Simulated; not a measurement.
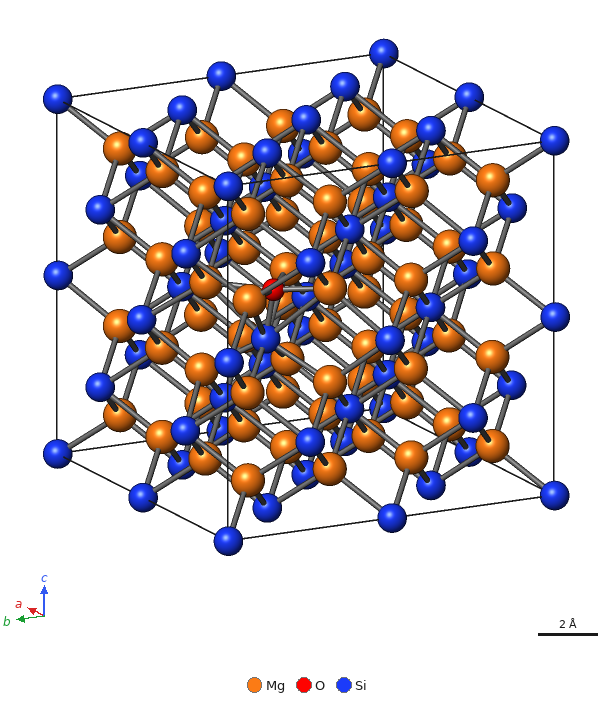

*The structure (ball-and-stick view of the cell of the calculation, seen at an oblique angle). An atom can appear more than once, as a periodic image.*

**Run report: Mg64OSi32, single-point calculation (part 1 of 2)**

Mg64OSi32 (defect cell, 97 atoms in the cell), computed with DFT, r2SCAN, PAW, plane waves.

### Input
```yaml
crystal:
  lattice:
    - [12.649498, 0.000000, 0.000000]
    - [0.000000, 12.649498, 0.000000]
    - [0.000000, 0.000000, 12.649498]
  atoms:
    - { symbol: Mg, position: [0.375319, 0.122590, 0.123121] }
    - { symbol: Mg, position: [0.375939, 0.122240, 0.623806] }
    - { symbol: Mg, position: [0.374920, 0.622314, 0.123628] }
    - { symbol: Mg, position: [0.875563, 0.122732, 0.124103] }
    - { symbol: Mg, position: [0.875421, 0.122486, 0.623783] }
    - { symbol: Mg, position: [0.873944, 0.622786, 0.123459] }
    - { symbol: Mg, position: [0.874350, 0.623248, 0.624257] }
    - { symbol: Mg, position: [0.125404, 0.371365, 0.123458] }
    - { symbol: Mg, position: [0.125848, 0.371667, 0.624274] }
    - { symbol: Mg, position: [0.124940, 0.872321, 0.123603] }
    - { symbol: Mg, position: [0.129594, 0.864714, 0.627214] }
    - { symbol: Mg, position: [0.625315, 0.372936, 0.124134] }
    - { symbol: Mg, position: [0.625024, 0.372903, 0.623769] }
    - { symbol: Mg, position: [0.625238, 0.872770, 0.123073] }
    - { symbol: Mg, position: [0.624858, 0.873370, 0.623778] }
    - { symbol: Mg, position: [0.125575, 0.122783, 0.374769] }
    - { symbol: Mg, position: [0.124847, 0.121645, 0.872797] }
    - { symbol: Mg, position: [0.123986, 0.621394, 0.368686] }
    - { symbol: Mg, position: [0.124238, 0.621587, 0.876825] }
    - { symbol: Mg, position: [0.626477, 0.123890, 0.373640] }
    - { symbol: Mg, position: [0.625230, 0.122637, 0.873969] }
    - { symbol: Mg, position: [0.625338, 0.622985, 0.374765] }
    - { symbol: Mg, position: [0.624281, 0.622237, 0.872828] }
    - { symbol: Mg, position: [0.125470, 0.122154, 0.123532] }
    - { symbol: Mg, position: [0.125556, 0.120220, 0.623746] }
    - { symbol: Mg, position: [0.124456, 0.621819, 0.123242] }
    - { symbol: Mg, position: [0.123808, 0.621145, 0.632671] }
    - { symbol: Mg, position: [0.624943, 0.122375, 0.123621] }
    - { symbol: Mg, position: [0.626696, 0.124101, 0.623776] }
    - { symbol: Mg, position: [0.624815, 0.622838, 0.123505] }
    - { symbol: Mg, position: [0.622821, 0.622956, 0.623740] }
    - { symbol: Mg, position: [0.375129, 0.372278, 0.374197] }
    - { symbol: Mg, position: [0.375592, 0.371052, 0.874542] }
    - { symbol: Mg, position: [0.382045, 0.879417, 0.373149] }
    - { symbol: Mg, position: [0.374928, 0.872321, 0.873133] }
    - { symbol: Mg, position: [0.876479, 0.373862, 0.374203] }
    - { symbol: Mg, position: [0.874724, 0.372161, 0.873754] }
    - { symbol: Mg, position: [0.874822, 0.872568, 0.374155] }
    - { symbol: Mg, position: [0.873737, 0.872933, 0.874471] }
    - { symbol: Mg, position: [0.374726, 0.371592, 0.122820] }
    - { symbol: Mg, position: [0.374726, 0.372867, 0.624648] }
    - { symbol: Mg, position: [0.374769, 0.872179, 0.123291] }
    - { symbol: Mg, position: [0.372931, 0.870357, 0.620697] }
    - { symbol: Mg, position: [0.874728, 0.372118, 0.124651] }
    - { symbol: Mg, position: [0.875694, 0.373118, 0.623855] }
    - { symbol: Mg, position: [0.874182, 0.872146, 0.122822] }
    - { symbol: Mg, position: [0.875503, 0.872145, 0.624671] }
    - { symbol: Mg, position: [0.375838, 0.124092, 0.373907] }
    - { symbol: Mg, position: [0.375501, 0.121461, 0.872629] }
    - { symbol: Mg, position: [0.378022, 0.618904, 0.371171] }
    - { symbol: Mg, position: [0.374941, 0.621811, 0.874564] }
    - { symbol: Mg, position: [0.875871, 0.121980, 0.374160] }
    - { symbol: Mg, position: [0.874845, 0.122471, 0.873691] }
    - { symbol: Mg, position: [0.874872, 0.623447, 0.373812] }
    - { symbol: Mg, position: [0.873356, 0.621405, 0.874366] }
    - { symbol: Mg, position: [0.126052, 0.372259, 0.373804] }
    - { symbol: Mg, position: [0.123951, 0.370716, 0.874437] }
    - { symbol: Mg, position: [0.121366, 0.875540, 0.371277] }
    - { symbol: Mg, position: [0.124444, 0.872323, 0.874468] }
    - { symbol: Mg, position: [0.624502, 0.373319, 0.374190] }
    - { symbol: Mg, position: [0.625103, 0.372242, 0.873661] }
    - { symbol: Mg, position: [0.626720, 0.873274, 0.373898] }
    - { symbol: Mg, position: [0.624048, 0.872915, 0.872678] }
    - { symbol: Mg, position: [0.367414, 0.626845, 0.627495] }
    - { symbol: O, position: [0.237940, 0.734894, 0.615362] }
    - { symbol: Si, position: [0.999841, 0.997621, 0.998822] }
    - { symbol: Si, position: [0.000687, 0.995189, 0.501398] }
    - { symbol: Si, position: [0.998960, 0.496358, 0.999617] }
    - { symbol: Si, position: [0.003136, 0.500484, 0.500050] }
    - { symbol: Si, position: [0.499973, 0.997383, 0.998550] }
    - { symbol: Si, position: [0.503070, 0.000510, 0.499567] }
    - { symbol: Si, position: [0.500285, 0.497219, 0.998876] }
    - { symbol: Si, position: [0.497643, 0.498168, 0.501421] }
    - { symbol: Si, position: [0.250079, 0.245778, 0.997635] }
    - { symbol: Si, position: [0.250257, 0.247168, 0.499635] }
    - { symbol: Si, position: [0.250078, 0.747441, 0.998873] }
    - { symbol: Si, position: [0.253317, 0.750885, 0.475087] }
    - { symbol: Si, position: [0.750148, 0.247579, 0.999136] }
    - { symbol: Si, position: [0.751768, 0.249184, 0.498316] }
    - { symbol: Si, position: [0.748375, 0.747471, 0.997673] }
    - { symbol: Si, position: [0.749779, 0.747713, 0.499602] }
    - { symbol: Si, position: [0.250834, 0.998167, 0.248062] }
    - { symbol: Si, position: [0.250548, 0.996274, 0.747133] }
    - { symbol: Si, position: [0.250398, 0.495446, 0.246372] }
    - { symbol: Si, position: [0.249787, 0.494882, 0.751740] }
    - { symbol: Si, position: [0.750622, 0.997721, 0.248347] }
    - { symbol: Si, position: [0.750064, 0.997929, 0.748548] }
    - { symbol: Si, position: [0.749971, 0.497863, 0.249457] }
    - { symbol: Si, position: [0.749603, 0.497295, 0.748104] }
    - { symbol: Si, position: [0.000458, 0.247378, 0.249409] }
    - { symbol: Si, position: [0.999826, 0.247042, 0.748176] }
    - { symbol: Si, position: [0.998093, 0.747778, 0.246365] }
    - { symbol: Si, position: [0.997616, 0.747146, 0.751629] }
    - { symbol: Si, position: [0.500299, 0.248039, 0.248384] }
    - { symbol: Si, position: [0.500552, 0.247449, 0.748562] }
    - { symbol: Si, position: [0.500755, 0.748253, 0.248039] }
    - { symbol: Si, position: [0.498873, 0.747976, 0.747159] }
  symmetry: { detect: false }
kpoints:
  mp_grid: { grid: [1, 1, 1], shift: [0.25, 0.25, 0.25] }
hamiltonian:
  xc: r2scan
scf:
  occupations: { method: fermi_dirac, width: 0.01 }
output:
  forces: true
  eigenvalues: true
  populations: true
  eigenstates: { kpoints: [[0.25, 0.25, 0.25]], e_range: [-6.0, 6.0], localisation: true }
```

Run on 1 × NVIDIA H100 80GB HBM3, 5 threads of AMD EPYC, 65 GiB of memory available, shared host.

Command:
```bash
dft run in.yaml --threads 5 --pin off --max-ram 61750MiB --runs-dir r --events-out ev --progress --plain --backend cuda --devices 0, --max-vram 37GiB
```

### The program's output
```
Pseudopotentials: kind: paw
Functional definition: r2SCAN
  parameter k0 = 0.174
  parameter k1 = 0.065
  parameter a1 = 4.9479
  exchange = r2scan_x(k0 = k0, k1 = k1, a1 = a1)
  correlation = r2scan_c
Crystal: 97 atoms, lattice volume = 2024.044 Å³
Basis set: ecut = 500 eV, 51435 PW (Γ), exchange–correlation on 384×384×384 points (64 copies of the dense FFT grid, shifted against one another)
Bands: 484, of which v1, the nominal top of the filled ones, is band 387 counted from 1 (386 counted from 0)
Symmetry: 1 space group operations
k-points: 1
Non-local potential: Mg, projectors of the file, l = 0: 3, l = 1: 2, l = 2: 1
Non-local potential: O, projectors of the file, l = 0: 2, l = 1: 2, l = 2: 1
Non-local potential: Si, projectors of the file, l = 0: 2, l = 1: 2, l = 2: 2
PAW form: soft (Blöchl's): semilocal exchange-correlation on the pseudo side does not see the compensation charge
PAW frozen core: Mg, regenerated for the run's functional (the file was generated under x = pbe(κ = 0.804, μ = 0.2195149727645171), c = pbe(β = 0.06672455060314922))
PAW frozen core: O, regenerated for the run's functional (the file was generated under x = pbe(κ = 0.804, μ = 0.2195149727645171), c = pbe(β = 0.06672455060314922))
PAW frozen core: Si, regenerated for the run's functional (the file was generated under x = pbe(κ = 0.804, μ = 0.2195149727645171), c = pbe(β = 0.06672455060314922))
PAW one-centre angular grid: Mg, 302 points (default); XC on 224 Gauss nodes
PAW one-centre angular grid: O, 302 points (default); XC on 160 Gauss nodes
PAW one-centre angular grid: Si, 302 points (default); XC on 160 Gauss nodes
Initial density: superposition of atomic densities (neutral atoms: chi_scale 0, normalization atom), corrected by the library's trained network
Initial wavefunctions: pseudopotential atomic-orbital guess
Functional: x = r2scan, c = r2scan; τ floored in thin density (d = 2e-4 eV/Å³)
SCF iter   1: F=—  HF=-144328.038325 eV  |F-HF|=—  |Δ(HF+E_count)|=         —  Δρ=7.09e-3  dr2=8.49e-1  dr2_τ=2.36e-1  ethr=1.77e-3  ⟨swp⟩=6.0  Hψ=1836  notcnv=0  defer=52
preconditioner: auto → Resta (q_TF=auto, 2.324 Å⁻¹)  ε∞=4.7  [insulator: Δε(μ)=0.702 eV  Ē_g=6.960 eV  σ=0.010 eV  W_gap=1.00  n_scr=436 (ndim 8)  ℏωp=13.3 eV  f_vac=0.010  D(μ)=0.00/eV (n_scr^D=0)  ε∞_Penn≈4.7]
SCF iter   2: F=—  HF=-144328.833789 eV  |F-HF|=—  |Δ(HF+E_count)|=   7.95e-1  Δρ=2.82e-3  dr2=1.40e-1  dr2_τ=2.27e-3  ethr=1.10e-4  ⟨swp⟩=3.0  Hψ=885  notcnv=0  defer=93
SCF iter   3: F=—  HF=-144328.821529 eV  |F-HF|=—  |Δ(HF+E_count)|=   1.23e-2  Δρ=8.70e-4  dr2=1.86e-2  dr2_τ=3.25e-4  ethr=1.80e-5  ⟨swp⟩=3.0  Hψ=782  notcnv=0  defer=93
SCF iter   4: F=—  HF=-144328.828673 eV  |F-HF|=—  |Δ(HF+E_count)|=   7.14e-3  Δρ=5.13e-4  dr2=5.47e-3  dr2_τ=5.81e-4  ethr=2.41e-6  ⟨swp⟩=3.0  Hψ=527  notcnv=0  defer=93
SCF iter   5: F=—  HF=-144328.829882 eV  |F-HF|=—  |Δ(HF+E_count)|=   1.21e-3  Δρ=1.33e-4  dr2=5.42e-4  dr2_τ=3.48e-5  ethr=7.07e-7  ⟨swp⟩=3.0  Hψ=529  notcnv=0  defer=93
SCF iter   6: F=—  HF=-144328.824709 eV  |F-HF|=—  |Δ(HF+E_count)|=   5.17e-3  Δρ=3.26e-5  dr2=4.06e-5  dr2_τ=5.17e-7  ethr=7.00e-8  ⟨swp⟩=2.0  Hψ=688  notcnv=0  defer=93
SCF iter   7: F=—  HF=-144328.828931 eV  |F-HF|=—  |Δ(HF+E_count)|=   4.22e-3  Δρ=9.15e-6  dr2=4.46e-6  dr2_τ=5.78e-8  ethr=5.25e-9  ⟨swp⟩=2.0  Hψ=522  notcnv=0  defer=93
SCF iter   8: F=—  HF=-144328.828931 eV  |F-HF|=—  |Δ(HF+E_count)|=   5.53e-7  Δρ=3.62e-6  dr2=5.10e-7  dr2_τ=2.57e-9  ethr=5.76e-10  ⟨swp⟩=2.0  Hψ=522  notcnv=0  defer=93
SCF iter   9: F=-144328.828931 eV  HF=-144328.828931 eV  |F-HF|=3.41e-9  |Δ(HF+E_count)|=   6.57e-8  Δρ=7.97e-7  dr2=2.03e-8  dr2_τ=1.86e-10  ethr=1.29e-11  ⟨swp⟩=17.0  Hψ=3038  notcnv=0
SCF 1 converged in 9 iterations: F = -144328.828931 eV  dr2 = 2.03e-8
  greatest PAW one-centre occupation: 1.000 electrons in one spin orbital (limit 2), on the Mg atom at site 26 (counted from 0), in its partial waves of l = 0
NSCF: frozen V_eff on 1 k-points
SCF converged after 9 iterations
Free energy (F): -144328.828931 eV
Harris-Foulkes:  -144328.828931 eV  (|F-HF|=3.41e-9)
Internal energy: -144328.828931 eV  (E = F + TS)
E sigma→0 (E₀):  -144328.828931 eV
Fermi energy:    6.215056 eV
--- Per-component energies (eV) ---
  E_band       = -23394.923293
  E_kinetic    = 6270.896092
  E_local      = -109158.205048  (includes V_loc(G=0)·N_el)
  E_nonlocal   = 6979.706460
  E_hartree    = 39682.414583
  E_xc         = -3448.214387
  E_vxc        = -4194.286379  (∫ρ·V_xc dr)
  E_paw        = -35743.269391  (= ΣΔE_a)
  E_vpaw       = -2884.590827  (= ΣTr[D̂ρ^β])
  E_aug_tail   = 0.001087  (compensation charges beyond the density's cutoff)
  E_vtau       = 226.724197  (kinetic-family band-sum trace: ∫τ·v_τ [+ j·A + Jᵃ·Aᵃ] dr)
  E_ewald      = -48908.003210
  E_core_change = -4.155118  (= ΣΔE_core)
  E_smearing   = -0.000000  (= −TS)
  E_closure    = 0.000000  (closes the sum)
  Σ components = -144328.828931   (vs F -144328.828931, Δ=0.00e0)
```

Cost: the r2SCAN single point behind this (97 atoms in its input) took 18 s of wall time on one NVIDIA H100 GPU, with 5 threads of AMD EPYC 7R13. The machine was shared, and the program was a development build.
